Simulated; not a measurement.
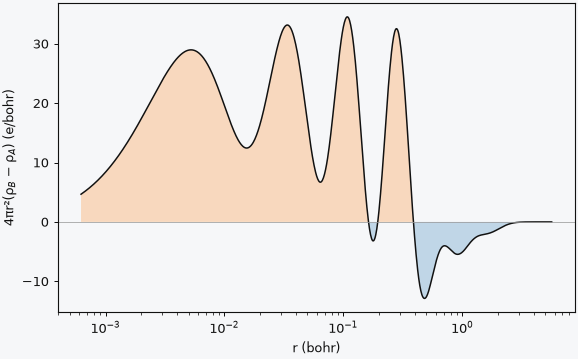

Two nuclei with the same 71 electrons, [Xe] 4f14 5d1 6s2 (open shells shared over both j by 2j + 1), were computed: Th¹⁹⁺; Tl¹⁰⁺. Level of theory: Dirac Kohn-Sham, LDA (Slater exchange, Perdew-Wang correlation), spin-unpolarised, spherical densities, finite nucleus. Computed with the in-house radial solver.

The plot shows the radial density of run B less that of run A; on the logarithmic r axis, areas aren't charges.

### Which run is A and which is B? Where does the charge move?

A is Tl¹⁰⁺; B is Th¹⁹⁺. B holds 7.0 electrons more than A where the difference is positive (most at r = 0.11 bohr) and 7.0 electrons fewer where it is negative (most at r = 0.48 bohr), with no net change. The larger nuclear charge draws every shell in.

Of two timed runs behind this, the shorter needed 0.22 s of wall time and the longer 0.23 s, on one thread (processor not recorded).
